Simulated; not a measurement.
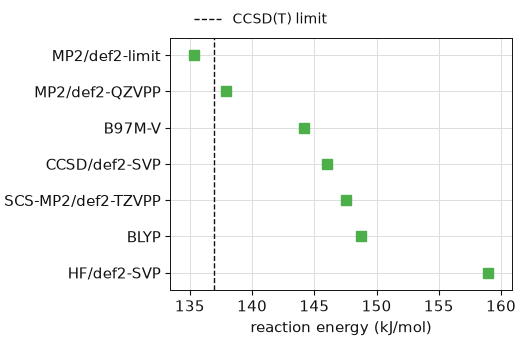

Electronic reaction energy of CH₄F₂Si (C[SiH](F)F) + PH₃ (P) → CH₆FPSi (C[SiH](F)P) + HF (F) (SMILES in brackets) at several levels (functionals in def2-TZVPP unless a basis is named), isolated molecules at PBE0-D4 triple-zeta geometries, minima by their frequencies, no zero-point or thermal terms. The line is frozen-core CCSD(T) at the basis limit (MP2 extrapolated from triple and quadruple zeta, plus CCSD(T) less MP2 in a smaller set). No dispersion term is added to BLYP. The distance of MP2/def2-QZVPP, CCSD/def2-SVP, SCS-MP2/def2-TZVPP and HF/def2-SVP to the limit includes basis error. The limit lies 4.4 kJ/mol from CCSD(T)/def2-TZVPP, so the line itself is uncertain by a part of that.

**What do zero-point energy and temperature add?**

Zero-point change 0.6 kJ/mol; at 298.15 K and 1 bar the CCSD(T) limit plus thermal terms gives an enthalpy of reaction of 140.1 and a free energy of 141.1 kJ/mol (harmonic PBE0-D4 modes, ideal gas).

**Which level comes closest to the line (CCSD(T) limit), and which misses most?**

Closest MP2/def2-QZVPP (137.9 kJ/mol), against 137.0 kJ/mol; farthest HF/def2-SVP (159.0 kJ/mol).
